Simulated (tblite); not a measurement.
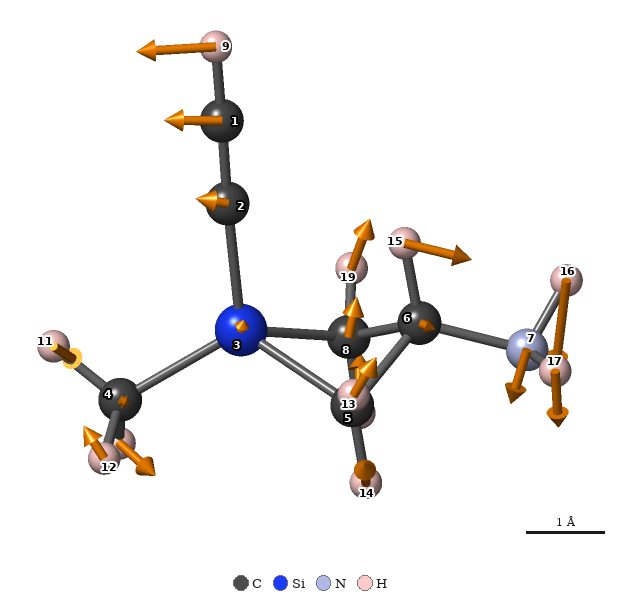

This is a relaxation of C6H11NSi. The starting structure is drawn; orange arrows show the displacements, at their true length. The two geometries are superimposed by the best rigid fit.

The picture is a ball-and-stick view, seen at a tilt.

All numbers below come from GFN2-xTB geometry optimisation, gas phase in tblite. 

**What happened in the run?**

The largest move after the best rigid fit is that of an H atom, 1.44 Å. By element the largest moves are H 1.44 Å, N 0.79 Å, C 0.76 Å, Si 0.17 Å. Among the contacts that change: C–Si 1.843 → 1.912 Å, C–Si 1.831 → 1.896 Å, H–N 1.071 → 1.015 Å, C–Si 1.810 → 1.856 Å. Among the angles between lasting bonds that change: C–C–C 86.9° → 100.1°, Si–C–H 108.7° → 119.5°, H–C–H 118.6° → 108.1°. Among other motions, torsion angles change about C–Si by about 40°, C–C by about 30°, C–C by about 30°. Over 131 geometry steps the energy falls by 142.5 kJ/mol. The run took 4 s on 1 thread of Intel(R) Xeon(R) Processor @ 2.50GHz (shared host).
